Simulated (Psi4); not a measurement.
Energy and gradient calculation of C5H10O2 (part 1 of 2)

- system: C5H10O2
- method: B3LYP/6-31G*, RKS (Psi4 1.11)

A bond length was changed on purpose from its optimised value.

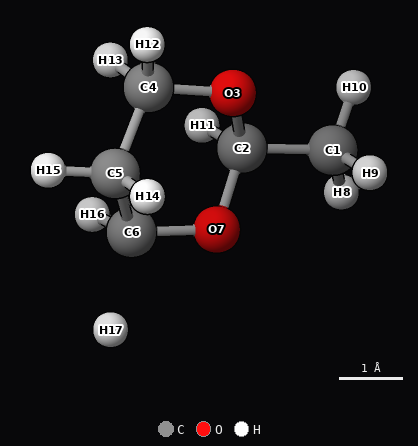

*The structure as given in the input (ball-and-stick view, seen at a tilt; atoms are numbered from 1 in the order of the input). Sticks are drawn by distance; a stretched bond gets none, so the picture shows separate pieces.*

## Input file (c5h10o2.inp)
```
memory 2200 MB

molecule system {
  0 1
  C      2.540860     0.227560    -0.711346
  C      1.112890    -0.233330    -0.693286
  O      0.374250     0.569960    -1.572276
  C     -0.983410     0.182560    -1.612246
  C     -1.589180     0.229990    -0.222566
  C     -0.708760    -0.577260     0.712124
  O      0.633350    -0.146840     0.620504
  H      3.140180    -0.390490    -0.042626
  H      2.589840     1.265050    -0.377986
  H      2.941660     0.158740    -1.722786
  H      1.021380    -1.286020    -1.026596
  H     -1.483530     0.864900    -2.301136
  H     -1.063810    -0.836910    -2.023376
  H     -1.632960     1.266850     0.121554
  H     -2.606950    -0.171070    -0.233406
  H     -0.770750    -1.647690     0.456904
  H     -1.151860    -0.403380     2.277870
  symmetry c1
}

set {
  puream false
  e_convergence 1e-09
  d_convergence 1e-08
  scf_type pk
  dft_radial_points 99
  dft_spherical_points 590
}

e_tot, wfn = gradient("b3lyp/6-31G*", return_wfn=True)
oeprop(wfn, "MAYER_INDICES", "QUADRUPOLE", "LOWDIN_CHARGES")
```

Hardware: 1 thread of Intel Xeon (Granite Rapids), 12 GiB of memory available, shared host.

Launched with:
```bash
psi4 -n 1 c5h10o2.inp c5h10o2.out
```

## What the program printed
```
Psi4 1.11 release

gradient() will perform analytic gradient computation.

   => Loading Basis Set <=

    Name: 6-31G*
    Role: ORBITAL
    Keyword: BASIS

         ---------------------------------------------------------
                                   SCF
                              RKS Reference
                        1 Threads,   2098 MiB Core
         ---------------------------------------------------------

  ==> Geometry <==

    Molecular point group: c1
    Full point group: C1

    Geometry (in Angstrom), charge = 0, multiplicity = 1:

       Center              X                  Y                   Z               Mass
    ------------   -----------------  -----------------  -----------------  -----------------
         C            2.329470017597     0.192948252679    -0.216959739419    12.000000000000
         C            0.901500017597    -0.267941747321    -0.198899739419    12.000000000000
         O            0.162860017597     0.535348252679    -1.077889739419    15.994914619570
         C           -1.194799982403     0.147948252679    -1.117859739419    12.000000000000
         C           -1.800569982403     0.195378252679     0.271820260581    12.000000000000
         C           -0.920149982403    -0.611871747321     1.206510260581    12.000000000000
         O            0.421960017597    -0.181451747321     1.114890260581    15.994914619570
         H            2.928790017597    -0.425101747321     0.451760260581     1.007825032230
         H            2.378450017597     1.230438252679     0.116400260581     1.007825032230
         H            2.730270017597     0.124128252679    -1.228399739419     1.007825032230
         H            0.809990017597    -1.320631747321    -0.532209739419     1.007825032230
         H           -1.694919982403     0.830288252679    -1.806749739419     1.007825032230
         H           -1.275199982403    -0.871521747321    -1.528989739419     1.007825032230
         H           -1.844349982403     1.232238252679     0.615940260581     1.007825032230
         H           -2.818339982403    -0.205681747321     0.260980260581     1.007825032230
         H           -0.982139982403    -1.682301747321     0.951290260581     1.007825032230
         H           -1.363249982403    -0.437991747321     2.772256260581     1.007825032230

  Running in c1 symmetry.

  Rotational constants: A =      0.15408  B =      0.08407  C =      0.05955 [cm^-1]
  Rotational constants: A =   4619.26203  B =   2520.41960  C =   1785.33001 [MHz]
  Nuclear repulsion =  340.719483532466938

  Charge       = 0
  Multiplicity = 1
  Electrons    = 56
  Nalpha       = 28
  Nbeta        = 28

  ==> Algorithm <==

  SCF Algorithm Type is PK.
  DIIS enabled.
  MOM disabled.
  Fractional occupation disabled.
  Guess Type is SAD.
  Energy threshold   = 1.00e-09
  Density threshold  = 1.00e-08
  Integral threshold = 1.00e-12

  ==> Primary Basis <==

  Basis Set: 6-31G*
    Blend: 6-31G*
    Number of shells: 62
    Number of basis functions: 125
    Number of Cartesian functions: 125
    Spherical Harmonics?: false
    Max angular momentum: 2

  ==> DFT Potential <==

   => LibXC <=

    Version 7.1.2

   => Composite Functional: B3LYP <=

    B3LYP Hyb-GGA Exchange-Correlation Functional

    Deriv               =              1
    GGA                 =           TRUE
    Meta                =          FALSE

    Exchange Hybrid     =           TRUE
    MP2 Hybrid          =          FALSE

   => Exchange Functionals <=

    0.0800   Slater exchange
    0.7200         Becke 88

   => Exact (HF) Exchange <=

    0.2000               HF

   => Correlation Functionals <=

    0.1900   Vosko, Wilk & Nusair (VWN5_RPA)
    0.8100   Lee, Yang & Parr

   => LibXC Density Thresholds  <==

    XC_HYB_GGA_XC_B3LYP:  1.00E-15

   => Molecular Quadrature <=

    Radial Scheme          =       TREUTLER
    Pruning Scheme         =           NONE
    Nuclear Scheme         =       TREUTLER

    Blocking Scheme        =         OCTREE
    BS radius alpha        =              1
    Pruning alpha          =              1
    Radial Points          =             99
    Spherical Points       =            590
    Total Points           =         914114
    Total Blocks           =           6245
    Max Points             =            256
    Max Functions          =            124
    Weights Tolerance      =       1.00E-15

  ==> Integral Setup <==

  Using in-core PK algorithm.
   Calculation information:
      Number of atoms:                  17
      Number of AO shells:              62
      Number of primitives:            145
      Number of atomic orbitals:       125
      Number of basis functions:       125

      Integral cutoff                 1.00e-12
      Number of threads:                 1

  Performing in-core PK
  Using 62023500 doubles for integral storage.
  We computed 1724811 shell quartets total.
  Whereas there are 1908081 unique shell quartets.

  ==> DiskJK: Disk-Based J/K Matrices <==

    J tasked:                  Yes
    K tasked:                  Yes
    wK tasked:                  No
    Memory [MiB]:             1416
    Schwarz Cutoff:          1E-12

  Cached 5.9% of DFT collocation blocks in 0.146 [GiB].

  Minimum eigenvalue in the overlap matrix is 3.3703935234E-03.
  Reciprocal condition number of the overlap matrix is 4.4390625093E-04.
    Using symmetric orthogonalization.

  ==> Pre-Iterations <==

  SCF Guess: Superposition of Atomic Densities via on-the-fly atomic UHF (no occupation information).

   -------------------------
    Irrep   Nso     Nmo
   -------------------------
     A        125     125
   -------------------------
    Total     125     125
   -------------------------

  ==> Iterations <==

                        Total Energy        Delta E     RMS |[F,P]|

   @RKS iter SAD:  -346.29648088009577   -3.46296e+02   0.00000e+00
   @RKS iter   1:  -346.49612064633232   -1.99640e-01   7.26820e-03 DIIS/ADIIS
   @RKS iter   2:  -346.23184806071947    2.64273e-01   9.16605e-03 DIIS/ADIIS
   @RKS iter   3:  -346.90868449845880   -6.76836e-01   1.04910e-03 DIIS/ADIIS
   @RKS iter   4:  -346.91527790136502   -6.59340e-03   4.41838e-04 DIIS/ADIIS
   @RKS iter   5:  -346.91653470005099   -1.25680e-03   9.36549e-05 DIIS
   @RKS iter   6:  -346.91658569995082   -5.09999e-05   3.73899e-05 DIIS
   @RKS iter   7:  -346.91659395585845   -8.25591e-06   7.82223e-06 DIIS
   @RKS iter   8:  -346.91659430406258   -3.48204e-07   3.11065e-06 DIIS
   @RKS iter   9:  -346.91659436827683   -6.42142e-08   4.06916e-07 DIIS
   @RKS iter  10:  -346.91659436946907   -1.19223e-09   1.40396e-07 DIIS
   @RKS iter  11:  -346.91659436960884   -1.39778e-10   6.50831e-08 DIIS
   @RKS iter  12:  -346.91659436963897   -3.01270e-11   1.11748e-08 DIIS
   @RKS iter  13:  -346.91659436964028   -1.30740e-12   4.71970e-09 DIIS
  Energy and wave function converged.

  ==> Post-Iterations <==

   Electrons on quadrature grid:
      Ntotal   =   56.0000030061 ; deviation = 3.006e-06

    Orbital Energies [Eh]
    ---------------------

    Doubly Occupied:

       1A    -19.156395     2A    -19.152733     3A    -10.283122
       4A    -10.273585     5A    -10.239094     6A    -10.191622
       7A    -10.174699     8A     -1.084131     9A     -1.012683
      10A     -0.806777    11A     -0.734798    12A     -0.671250
      13A     -0.628666    14A     -0.583264    15A     -0.507682
      16A     -0.493127    17A     -0.490078    18A     -0.451392
      19A     -0.433825    20A     -0.402870    21A     -0.394219
      22A     -0.384248    23A     -0.368753    24A     -0.351284
      25A     -0.328030    26A     -0.299657    27A     -0.270756
      28A     -0.259361

    Virtual:

      29A     -0.000936    30A      0.099281    31A      0.118718
      32A      0.128242    33A      0.133997    34A      0.140320
      35A      0.154350    36A      0.157141    37A      0.173683
      38A      0.188791    39A      0.191184    40A      0.201269
      41A      0.231825    42A      0.255326    43A      0.266342
      44A      0.268057    45A      0.295295    46A      0.512126
      47A      0.525437    48A      0.537447    49A      0.544831
      50A      0.554374    51A      0.562913    52A      0.583289
      53A      0.605430    54A      0.624855    55A      0.640984
      56A      0.663225    57A      0.681635    58A      0.712523
      59A      0.741878    60A      0.789272    61A      0.804417
      62A      0.837681    63A      0.864067    64A      0.880281
      65A      0.884075    66A      0.890232    67A      0.910420
      68A      0.922476    69A      0.936788    70A      0.948941
      71A      0.974741    72A      1.035694    73A      1.050347
      74A      1.136517    75A      1.147620    76A      1.199013
      77A      1.254671    78A      1.295688    79A      1.334306
      80A      1.380457    81A      1.409068    82A      1.460913
      83A      1.507079    84A      1.564181    85A      1.612918
      86A      1.651179    87A      1.712786    88A      1.756254
      89A      1.805751    90A      1.829075    91A      1.864522
      92A      1.928974    93A      1.932056    94A      1.965013
      95A      1.981917    96A      2.004856    97A      2.049781
      98A      2.062724    99A      2.116520   100A      2.138340
     101A      2.156675   102A      2.188180   103A      2.222589
     104A      2.287213   105A      2.312220   106A      2.346640
     107A      2.384628   108A      2.431669   109A      2.481957
     110A      2.558701   111A      2.577232   112A      2.630833
     113A      2.716454   114A      2.730504   115A      2.778845
     116A      2.871344   117A      2.970552   118A      3.016786
     119A      3.935073   120A      4.052031   121A      4.161897
     122A      4.240967   123A      4.365623   124A      4.502612
     125A      4.546024

    Final Occupation by Irrep:
              A
    DOCC [    28 ]
    NA   [    28 ]
    NB   [    28 ]

  @RKS Final Energy:  -346.91659436964028

   => Energetics <=

    Nuclear Repulsion Energy =            340.7194835324669384
    One-Electron Energy =               -1146.5116011041109232
    Two-Electron Energy =                 497.7129783690737668
    DFT Exchange-Correlation Energy =     -38.8374551670700825
    Empirical Dispersion Energy =           0.0000000000000000
    VV10 Nonlocal Energy =                  0.0000000000000000
    Total Energy =                       -346.9165943696402792

Computation Completed

Properties will be evaluated at   0.000000,   0.000000,   0.000000 [a0]

Properties computed using the SCF density matrix

 Multipole Moments:

 ------------------------------------------------------------------------------------
     Multipole            Electronic (a.u.)      Nuclear  (a.u.)        Total (a.u.)
 ------------------------------------------------------------------------------------

 L = 1.  Multiply by 2.5417464519 to convert [e a0] to [Debye]
 Dipole X            :          0.6419274           -1.0571865           -0.4152591
 Dipole Y            :          1.0619491           -1.4290068           -0.3670578
 Dipole Z            :         -0.4692769            0.0679368           -0.4013402
 Magnitude           :                                                    0.6842846

 ------------------------------------------------------------------------------------

	total time  =         38 seconds =       0.63 minutes

         ------------------------------------------------------------
                                   SCF GRAD
         ------------------------------------------------------------

  ==> Geometry <==

    Molecular point group: c1
    Full point group: C1

    Geometry (in Angstrom), charge = 0, multiplicity = 1:

       Center              X                  Y                   Z               Mass
    ------------   -----------------  -----------------  -----------------  -----------------
         C            2.329470017597     0.192948252679    -0.216959739419    12.000000000000
         C            0.901500017597    -0.267941747321    -0.198899739419    12.000000000000
         O            0.162860017597     0.535348252679    -1.077889739419    15.994914619570
         C           -1.194799982403     0.147948252679    -1.117859739419    12.000000000000
         C           -1.800569982403     0.195378252679     0.271820260581    12.000000000000
         C           -0.920149982403    -0.611871747321     1.206510260581    12.000000000000
         O            0.421960017597    -0.181451747321     1.114890260581    15.994914619570
         H            2.928790017597    -0.425101747321     0.451760260581     1.007825032230
         H            2.378450017597     1.230438252679     0.116400260581     1.007825032230
         H            2.730270017597     0.124128252679    -1.228399739419     1.007825032230
         H            0.809990017597    -1.320631747321    -0.532209739419     1.007825032230
         H           -1.694919982403     0.830288252679    -1.806749739419     1.007825032230
         H           -1.275199982403    -0.871521747321    -1.528989739419     1.007825032230
         H           -1.844349982403     1.232238252679     0.615940260581     1.007825032230
         H           -2.818339982403    -0.205681747321     0.260980260581     1.007825032230
         H           -0.982139982403    -1.682301747321     0.951290260581     1.007825032230
         H           -1.363249982403    -0.437991747321     2.772256260581     1.007825032230

  Nuclear repulsion =  340.719483532466938

  ==> Basis Set <==

  Basis Set: 6-31G*
    Blend: 6-31G*
    Number of shells: 62
    Number of basis functions: 125
    Number of Cartesian functions: 125
    Spherical Harmonics?: false
    Max angular momentum: 2
```

Run time: the Psi4 run behind this (17 atoms in its input) needed 49 s of wall time on one thread of Intel Xeon 6975P-C (Granite Rapids). The machine was shared with other jobs.
